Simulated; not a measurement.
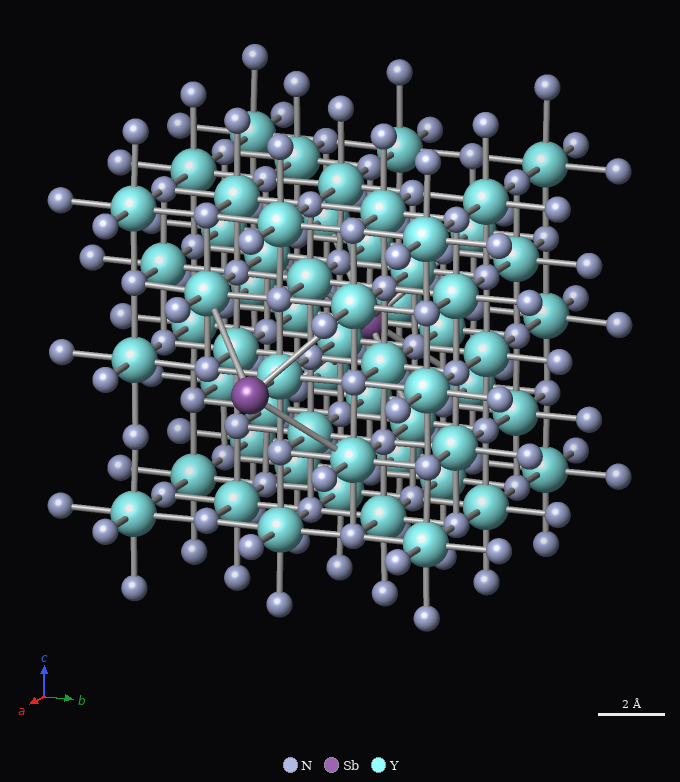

**Figure 1.** The structure as given in the input (ball-and-stick view of the cell of the calculation, seen at an oblique angle; bonded neighbours outside the cell are drawn too).

**Run report: SbY32N31, geometry relaxation (part 1 of 2)**

System: SbY32N31 (defect cell, 64 atoms in the cell).
Method: DFT, PBEsol, PAW, plane waves.

**The input**
```yaml
crystal:
  lattice:
    - [9.712896, 0.000000, 0.000000]
    - [0.000000, 9.712896, 0.000000]
    - [0.000000, 0.000000, 9.712896]
  atoms:
    - { symbol: N, position: [0.251010, 0.003309, 0.000921] }
    - { symbol: N, position: [0.252032, 0.003906, 0.498579] }
    - { symbol: N, position: [0.248809, 0.500296, 0.999972] }
    - { symbol: N, position: [0.749119, 0.999611, 0.999691] }
    - { symbol: N, position: [0.752563, 0.000471, 0.499315] }
    - { symbol: N, position: [0.748067, 0.500156, 0.000017] }
    - { symbol: N, position: [0.750972, 0.502268, 0.501076] }
    - { symbol: N, position: [0.001782, 0.248136, 0.000510] }
    - { symbol: N, position: [0.001969, 0.250986, 0.498005] }
    - { symbol: N, position: [0.000021, 0.748097, 0.999916] }
    - { symbol: N, position: [0.995335, 0.750543, 0.501732] }
    - { symbol: N, position: [0.501100, 0.244471, 0.996895] }
    - { symbol: N, position: [0.500418, 0.249957, 0.497889] }
    - { symbol: N, position: [0.498699, 0.747499, 0.001432] }
    - { symbol: N, position: [0.497342, 0.755869, 0.498407] }
    - { symbol: N, position: [0.999308, 0.004119, 0.250476] }
    - { symbol: N, position: [0.999396, 0.999716, 0.754745] }
    - { symbol: N, position: [0.001658, 0.499726, 0.250163] }
    - { symbol: N, position: [0.000519, 0.496563, 0.751020] }
    - { symbol: N, position: [0.498266, 0.996960, 0.248679] }
    - { symbol: N, position: [0.496682, 0.999135, 0.750973] }
    - { symbol: N, position: [0.500345, 0.502348, 0.253311] }
    - { symbol: N, position: [0.499109, 0.497365, 0.749834] }
    - { symbol: N, position: [0.251367, 0.249668, 0.247993] }
    - { symbol: N, position: [0.248236, 0.248820, 0.751068] }
    - { symbol: N, position: [0.250010, 0.750871, 0.248548] }
    - { symbol: N, position: [0.250962, 0.751995, 0.749822] }
    - { symbol: N, position: [0.750465, 0.250154, 0.249524] }
    - { symbol: N, position: [0.748988, 0.249201, 0.752383] }
    - { symbol: N, position: [0.754183, 0.752527, 0.248811] }
    - { symbol: N, position: [0.749675, 0.754657, 0.751792] }
    - { symbol: Sb, position: [0.250272, 0.497699, 0.496493] }
    - { symbol: Y, position: [0.000800, 0.997714, 0.998190] }
    - { symbol: Y, position: [0.997113, 0.999783, 0.501583] }
    - { symbol: Y, position: [0.002916, 0.501424, 0.997715] }
    - { symbol: Y, position: [0.000177, 0.498039, 0.498065] }
    - { symbol: Y, position: [0.502278, 0.999660, 0.998751] }
    - { symbol: Y, position: [0.500575, 0.001600, 0.499942] }
    - { symbol: Y, position: [0.497812, 0.502468, 0.002031] }
    - { symbol: Y, position: [0.498243, 0.498875, 0.496003] }
    - { symbol: Y, position: [0.248986, 0.251484, 0.002743] }
    - { symbol: Y, position: [0.247667, 0.251238, 0.501860] }
    - { symbol: Y, position: [0.247689, 0.749309, 0.005358] }
    - { symbol: Y, position: [0.252901, 0.749537, 0.496395] }
    - { symbol: Y, position: [0.751055, 0.250106, 0.998099] }
    - { symbol: Y, position: [0.748686, 0.245810, 0.497595] }
    - { symbol: Y, position: [0.750162, 0.749849, 0.999898] }
    - { symbol: Y, position: [0.745788, 0.750775, 0.498800] }
    - { symbol: Y, position: [0.251151, 0.998888, 0.246379] }
    - { symbol: Y, position: [0.249509, 0.000393, 0.749968] }
    - { symbol: Y, position: [0.252645, 0.497760, 0.248088] }
    - { symbol: Y, position: [0.249608, 0.500653, 0.751419] }
    - { symbol: Y, position: [0.751207, 0.995854, 0.253593] }
    - { symbol: Y, position: [0.749228, 0.997382, 0.750039] }
    - { symbol: Y, position: [0.751583, 0.501176, 0.249528] }
    - { symbol: Y, position: [0.748209, 0.497240, 0.750791] }
    - { symbol: Y, position: [0.005149, 0.252784, 0.249482] }
    - { symbol: Y, position: [0.002871, 0.251102, 0.746253] }
    - { symbol: Y, position: [0.000932, 0.749222, 0.250078] }
    - { symbol: Y, position: [0.997237, 0.750618, 0.752903] }
    - { symbol: Y, position: [0.501460, 0.250843, 0.248055] }
    - { symbol: Y, position: [0.499673, 0.250404, 0.751814] }
    - { symbol: Y, position: [0.497211, 0.748570, 0.252658] }
    - { symbol: Y, position: [0.498631, 0.750011, 0.750389] }
  symmetry: { detect: false }
kpoints:
  mp_grid: { grid: [1, 1, 1], shift: [0.25, 0.25, 0.25] }
hamiltonian:
  xc: pbesol
scf:
  occupations: { method: fermi_dirac, width: 0.01 }
relax:
  f_tol: 0.03
  max_steps: 80
  escape_saddle: false
  adjacent_minimum: "off"
output:
  forces: true
  eigenvalues: true
  populations: true
```

Run on 8 threads of Intel Xeon, 16 GiB of memory available, shared host.

Launch command:
```bash
dft run in.yaml --threads 8 --pin off --max-ram 15200MiB --runs-dir r --events-out ev --progress --plain
```

**Log**
```
Pseudopotentials: kind: paw
Functional definition: PBEsol
  exchange = pbesol_x
  correlation = pbesol_c
Crystal: 64 atoms, lattice volume = 916.318 Å³
Basis set: ecut = 420 eV, 17845 PW (Γ), exchange–correlation on 144×144×144 points (8 copies of the dense FFT grid, shifted against one another)
Bands: 325, of which v1, the nominal top of the filled ones, is band 261 counted from 1 (260 counted from 0)
Symmetry: 1 space group operations
k-points: 1
Non-local potential: N, projectors of the file, l = 0: 2, l = 1: 2, l = 2: 1
Non-local potential: Sb, projectors of the file, l = 0: 2, l = 1: 2, l = 2: 2, l = 3: 2
Non-local potential: Y, projectors of the file, l = 0: 3, l = 1: 2, l = 2: 2, l = 3: 1
PAW form: soft (Blöchl's): semilocal exchange-correlation on the pseudo side does not see the compensation charge
PAW frozen core: N, regenerated for the run's functional, and the local potential with it (the file was generated under x = pbe(κ = 0.804, μ = 0.2195149727645171), c = pbe(β = 0.06672455060314922))
PAW frozen core: Sb, regenerated for the run's functional, and the local potential with it (the file was generated under x = pbe(κ = 0.804, μ = 0.2195149727645171), c = pbe(β = 0.06672455060314922))
PAW frozen core: Y, regenerated for the run's functional, and the local potential with it (the file was generated under x = pbe(κ = 0.804, μ = 0.2195149727645171), c = pbe(β = 0.06672455060314922))
PAW one-centre angular grid: N, 110 points (default); XC on 64 Gauss nodes
PAW one-centre angular grid: Sb, 590 points (default); XC on 64 Gauss nodes
PAW one-centre angular grid: Y, 590 points (default); XC on 64 Gauss nodes
Initial density: superposition of atomic densities (neutral atoms: chi_scale 0, normalization atom), corrected by the library's trained network
Initial wavefunctions: pseudopotential atomic-orbital guess
Functional: x = pbesol(κ = 0.804, μ = 0.12345679012345678), c = pbesol(β = 0.046)
SCF iter   1: F=—  HF=-139689.445750 eV  |F-HF|=—  |Δ(HF+E_count)|=         —  Δρ=1.50e-2  dr2=2.43e0  ethr=1.77e-3  ⟨swp⟩=5.0  Hψ=1198  notcnv=0  defer=32
preconditioner: auto → Resta (q_TF=auto, 2.484 Å⁻¹)  ε∞=3.8  [insulator: Δε(μ)=1.249 eV  Ē_g=15.465 eV  σ=0.010 eV  W_gap=1.00  n_scr=250 (ndim 8)  ℏωp=26.0 eV  f_vac=0.000  D(μ)=0.00/eV (n_scr^D=0)  ε∞_Penn≈3.8]
SCF iter   2: F=—  HF=-139688.985634 eV  |F-HF|=—  |Δ(HF+E_count)|=   4.60e-1  Δρ=3.82e-3  dr2=1.76e-1  ethr=4.65e-4  ⟨swp⟩=2.0  Hψ=463  notcnv=0  defer=55
SCF iter   3: F=—  HF=-139688.945721 eV  |F-HF|=—  |Δ(HF+E_count)|=   3.99e-2  Δρ=8.43e-4  dr2=5.86e-3  ethr=3.38e-5  ⟨swp⟩=2.0  Hψ=401  notcnv=0  defer=58
SCF iter   4: F=—  HF=-139688.946122 eV  |F-HF|=—  |Δ(HF+E_count)|=   4.01e-4  Δρ=1.90e-4  dr2=2.84e-4  ethr=1.12e-6  ⟨swp⟩=2.0  Hψ=395  notcnv=0  defer=58
iter 5 did not close the SCF: its close was put off for the readings that it lacked (scf_convergence_deferred on its scf_iter line)
SCF iter   5: F=-139688.946071 eV  HF=-139688.946075 eV  |F-HF|=4.55e-6  |Δ(HF+E_count)|=   4.64e-5  Δρ=3.79e-5  dr2=1.06e-5  ethr=5.44e-8  ⟨swp⟩=2.0  Hψ=395  notcnv=0  defer=58
SCF iter   6: F=-139688.946075 eV  HF=-139688.946075 eV  |F-HF|=8.00e-7  |Δ(HF+E_count)|=   1.37e-7  Δρ=1.04e-5  dr2=1.06e-6  ethr=2.02e-9  ⟨swp⟩=13.0  Hψ=1715  notcnv=0
SCF 1 converged in 6 iterations: F = -139688.946075 eV  dr2 = 1.06e-6
  greatest PAW one-centre occupation: 1.000 electrons in one spin orbital (limit 2), on the Sb atom at site 31 (counted from 0), in its partial waves of l = 2
relax step   1: F+E_penalty+E_count = -139688.94607452 eV  Δ(F+E_penalty+E_count) = +0.000e0 eV  max|allowed force component| = 8.953e0 eV/Å  Δτ_max = 0.0000 Å  (6 SCF iters, dr2 threshold 2.25e-5 eV, accepted)
Initial density: handed on by an earlier stage of this run
Initial wavefunctions: those handed on with the density
iter 1 solved again at ethr=8.06e-4 eV; its pass at ethr=3.10e-3 eV (dr2=4.21e0 eV) is discarded
SCF iter   1: F=—  HF=-139694.572107 eV  |F-HF|=—  |Δ(HF+E_count)|=         —  Δρ=1.16e-2  dr2=3.97e0  ethr=8.06e-4  ⟨swp⟩=1.0  Hψ=1047  notcnv=0  defer=58
preconditioner: auto → Resta (q_TF=auto, 2.484 Å⁻¹)  ε∞=3.8  [insulator: Δε(μ)=0.673 eV  Ē_g=15.541 eV  σ=0.010 eV  W_gap=1.00  n_scr=250 (ndim 8)  ℏωp=26.0 eV  f_vac=0.000  D(μ)=0.00/eV (n_scr^D=0)  ε∞_Penn≈3.8]
SCF iter   2: F=—  HF=-139693.958658 eV  |F-HF|=—  |Δ(HF+E_count)|=   6.13e-1  Δρ=4.45e-3  dr2=4.99e-1  ethr=7.61e-4  ⟨swp⟩=2.0  Hψ=399  notcnv=0  defer=58
SCF iter   3: F=—  HF=-139693.861408 eV  |F-HF|=—  |Δ(HF+E_count)|=   9.72e-2  Δρ=1.09e-3  dr2=1.84e-2  ethr=9.55e-5  ⟨swp⟩=3.0  Hψ=481  notcnv=0  defer=58
SCF iter   4: F=—  HF=-139693.858352 eV  |F-HF|=—  |Δ(HF+E_count)|=   3.06e-3  Δρ=1.58e-4  dr2=3.08e-4  ethr=3.52e-6  ⟨swp⟩=3.0  Hψ=405  notcnv=0  defer=58
iter 5 did not close the SCF: its close was put off for the readings that it lacked (scf_convergence_deferred on its scf_iter line)
SCF iter   5: F=-139693.858311 eV  HF=-139693.858315 eV  |F-HF|=3.17e-6  |Δ(HF+E_count)|=   3.70e-5  Δρ=4.84e-5  dr2=1.36e-5  ethr=5.89e-8  ⟨swp⟩=2.0  Hψ=496  notcnv=0  defer=58
SCF iter   6: F=-139693.858314 eV  HF=-139693.858314 eV  |F-HF|=2.59e-7  |Δ(HF+E_count)|=   1.85e-7  Δρ=9.22e-6  dr2=7.52e-7  ethr=2.61e-9  ⟨swp⟩=14.0  Hψ=1528  notcnv=0
SCF 2 converged in 6 iterations: F = -139693.858314 eV  dr2 = 7.52e-7
  greatest PAW one-centre occupation: 0.998 electrons in one spin orbital (limit 2), on the Sb atom at site 31 (counted from 0), in its partial waves of l = 2
relax step   2: F+E_penalty+E_count = -139693.85831406 eV  Δ(F+E_penalty+E_count) = -4.912e0 eV  max|allowed force component| = 1.110e0 eV/Å  Δτ_max = 0.1950 Å  (6 SCF iters, dr2 threshold 1.00e-4 eV, accepted)
iter 1 solved again at ethr=1.97e-4 eV; its pass at ethr=3.10e-3 eV (dr2=1.03e0 eV) is discarded
preconditioner: auto → Resta (q_TF=auto, 2.484 Å⁻¹)  ε∞=3.8  [insulator: Δε(μ)=0.912 eV  Ē_g=15.534 eV  σ=0.010 eV  W_gap=1.00  n_scr=250 (ndim 8)  ℏωp=26.0 eV  f_vac=0.000  D(μ)=0.00/eV (n_scr^D=0)  ε∞_Penn≈3.8]
SCF 3 converged in 6 iterations: F = -139694.483289 eV  dr2 = 2.23e-7
  greatest PAW one-centre occupation: 0.997 electrons in one spin orbital (limit 2), on the Sb atom at site 31 (counted from 0), in its partial waves of l = 2
relax step   3: F+E_penalty+E_count = -139694.48328884 eV  Δ(F+E_penalty+E_count) = -6.250e-1 eV  max|allowed force component| = 2.311e-1 eV/Å  Δτ_max = 0.1020 Å  (6 SCF iters, dr2 threshold 7.71e-5 eV, accepted)
SCF iter   1: F=—  HF=-139694.522046 eV  |F-HF|=—  |Δ(HF+E_count)|=         —  Δρ=1.67e-3  dr2=4.72e-2  ethr=1.04e-4  ⟨swp⟩=3.0  Hψ=496  notcnv=0  defer=58
preconditioner: auto → Resta (q_TF=auto, 2.484 Å⁻¹)  ε∞=3.8  [insulator: Δε(μ)=1.066 eV  Ē_g=15.521 eV  σ=0.010 eV  W_gap=1.00  n_scr=250 (ndim 8)  ℏωp=26.0 eV  f_vac=0.000  D(μ)=0.00/eV (n_scr^D=0)  ε∞_Penn≈3.8]
SCF iter   2: F=—  HF=-139694.514264 eV  |F-HF|=—  |Δ(HF+E_count)|=   7.78e-3  Δρ=7.05e-4  dr2=6.44e-3  ethr=9.04e-6  ⟨swp⟩=2.0  Hψ=380  notcnv=0  defer=58
SCF iter   3: F=—  HF=-139694.512935 eV  |F-HF|=—  |Δ(HF+E_count)|=   1.33e-3  Δρ=1.48e-4  dr2=1.73e-4  ethr=1.23e-6  ⟨swp⟩=2.0  Hψ=363  notcnv=0  defer=58
SCF iter   4: F=—  HF=-139694.514186 eV  |F-HF|=—  |Δ(HF+E_count)|=   1.25e-3  Δρ=2.82e-5  dr2=7.43e-6  ethr=3.31e-8  ⟨swp⟩=2.0  Hψ=394  notcnv=0  defer=58
iter 5 did not close the SCF: its close was put off for the readings that it lacked (scf_convergence_deferred on its scf_iter line)
SCF iter   5: F=-139694.514185 eV  HF=-139694.514185 eV  |F-HF|=1.52e-8  |Δ(HF+E_count)|=   4.83e-7  Δρ=7.68e-6  dr2=2.95e-7  ethr=1.42e-9  ⟨swp⟩=2.0  Hψ=496  notcnv=0  defer=58
SCF iter   6: F=-139694.514185 eV  HF=-139694.514185 eV  |F-HF|=5.30e-9  |Δ(HF+E_count)|=   5.98e-8  Δρ=1.38e-6  dr2=1.51e-8  ethr=5.66e-11  ⟨swp⟩=11.0  Hψ=1260  notcnv=0
SCF 4 converged in 6 iterations: F = -139694.514185 eV  dr2 = 1.51e-8
relax step   4: F+E_penalty+E_count = -139694.51418524 eV  Δ(F+E_penalty+E_count) = -3.090e-2 eV  max|allowed force component| = 6.036e-2 eV/Å  Δτ_max = 0.0257 Å  (6 SCF iters, dr2 threshold 3.34e-6 eV, accepted)
SCF iter   1: F=—  HF=-139694.516056 eV  |F-HF|=—  |Δ(HF+E_count)|=         —  Δρ=5.97e-4  dr2=3.90e-3  ethr=1.63e-5  ⟨swp⟩=3.0  Hψ=508  notcnv=0  defer=58
preconditioner: auto → Resta (q_TF=auto, 2.484 Å⁻¹)  ε∞=3.8  [insulator: Δε(μ)=1.062 eV  Ē_g=15.521 eV  σ=0.010 eV  W_gap=1.00  n_scr=250 (ndim 8)  ℏωp=26.0 eV  f_vac=0.000  D(μ)=0.00/eV (n_scr^D=0)  ε∞_Penn≈3.8]
SCF iter   2: F=—  HF=-139694.515370 eV  |F-HF|=—  |Δ(HF+E_count)|=   6.86e-4  Δρ=2.73e-4  dr2=6.77e-4  ethr=7.48e-7  ⟨swp⟩=2.0  Hψ=396  notcnv=0  defer=58
SCF iter   3: F=—  HF=-139694.515204 eV  |F-HF|=—  |Δ(HF+E_count)|=   1.66e-4  Δρ=4.82e-5  dr2=1.79e-5  ethr=1.30e-7  ⟨swp⟩=2.0  Hψ=487  notcnv=0  defer=58
SCF iter   4: F=—  HF=-139694.516520 eV  |F-HF|=—  |Δ(HF+E_count)|=   1.32e-3  Δρ=9.84e-6  dr2=6.62e-7  ethr=3.43e-9  ⟨swp⟩=3.0  Hψ=528  notcnv=0  defer=58
iter 5 did not close the SCF: its close was put off for the readings that it lacked (scf_convergence_deferred on its scf_iter line)
SCF iter   5: F=-139694.516520 eV  HF=-139694.516520 eV  |F-HF|=4.31e-9  |Δ(HF+E_count)|=   2.01e-8  Δρ=2.20e-6  dr2=2.73e-8  ethr=1.27e-10  ⟨swp⟩=2.0  Hψ=393  notcnv=0  defer=58
SCF iter   6: F=-139694.516520 eV  HF=-139694.516520 eV  |F-HF|=4.07e-10  |Δ(HF+E_count)|=   8.47e-9  Δρ=3.45e-7  dr2=1.08e-9  ethr=5.24e-12  ⟨swp⟩=10.0  Hψ=1268  notcnv=0
SCF 5 converged in 6 iterations: F = -139694.516520 eV  dr2 = 1.08e-9
relax step   5: F+E_penalty+E_count = -139694.51652031 eV  Δ(F+E_penalty+E_count) = -2.335e-3 eV  max|allowed force component| = 2.482e-2 eV/Å  Δτ_max = 0.0127 Å  (6 SCF iters, accepted)
```

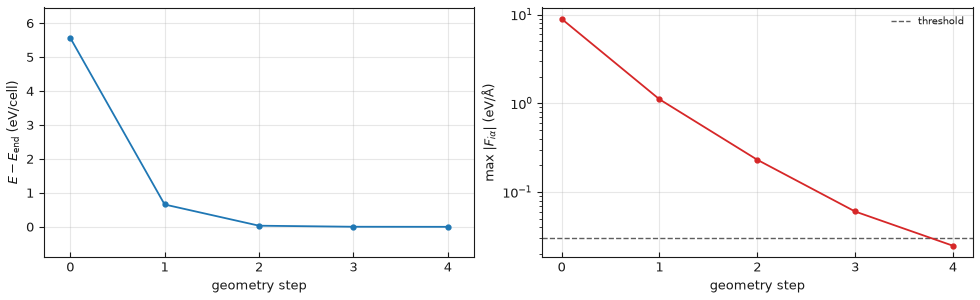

**Figure 2.** Progress of the relaxation, step by step (the first geometry is step 0 here and step 1 in the log).

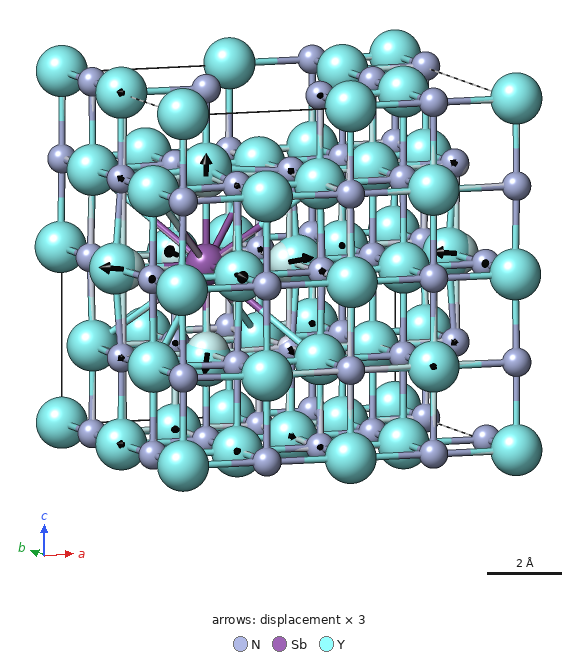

**Figure 3.** Start (faint) and end (solid) with the displacements as black arrows, magnified 3 times (ball-and-stick view of the cell of the calculation (origin shifted), seen slightly off an axis). The largest moves, 0.25 Å, are those of Y40 and Y42. Largest moves by element: Y 0.25 Å, N 0.10 Å, Sb 0.04 Å. The cell stays as it was. Distances before and after: N2–Y44 2.471 → 2.197 Å, Sb32–Y42 2.395 → 2.660 Å, N7–Y40 2.455 → 2.198 Å, Sb32–Y40 2.409 → 2.658 Å. Among the angles that change: Y40–N15–Y44 88.7° → 98.8°, Y40–N13–Y42 89.2° → 98.4°, Y44–N27–Y52 89.8° → 98.8°. Over 4 geometry steps the energy falls by 5.570 eV per cell of the calculation. Largest force component: 9 eV/Å at the start, 0.025 eV/Å at the end. (Atoms are counted from 1 in the order of the input.)
